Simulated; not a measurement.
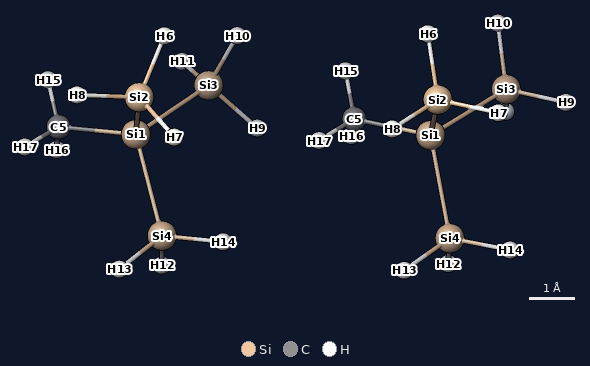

Two geometries of CH12Si4, drawn at one scale. One is the start of a relaxation, the other its converged end. A ball-and-stick model, seen from a free direction.

Computed with an electronic-structure code, RKS PBE0-D4/def2-TZVP. Settings: force threshold 0.005 eV/Å; at most 200 steps.

**Which geometry has the lower energy?**

The right one is the relaxed one. H11 moves most after the best rigid fit: 1.29 Å. Largest moves by element: H 1.29 Å, Si 0.20 Å, C 0.18 Å. Near-neighbour distances that change, for instance: Si2–H8 1.501 → 1.490 Å, Si1–Si2 2.343 → 2.339 Å. Among the angles between lasting bonds that change: Si1–Si2–H6 113.8° → 110.8°, H7–Si2–H8 106.0° → 108.5°, Si2–Si1–Si4 105.5° → 107.8°. Among other motions, groups turn about Si1–Si3 by about 55°, Si1–Si2 by about 40°. Over 22 accepted moves (23 points after the start) the energy falls by 1.94 kcal/mol. The largest force component goes from 0.36 to 0.0036 eV/Å. The line search rejected the trial step at point 13 of the run, counted from 0. The forces were under the threshold at step 17 (counted from 0), but the run went on from there.

Run time: the PBE0-D4/def2-TZVP relaxation behind this (17 atoms in its input) took 44 s (wall time) on one NVIDIA H100 GPU, with 4 threads of AMD EPYC 7R13. Command: `dft run in.yaml --threads 4 --pin off --events-out ev --progress --plain --max-ram 66560MiB --backend cuda --devices 0, --max-vram 37GiB`. The host and GPU were shared, and the program was a development build.
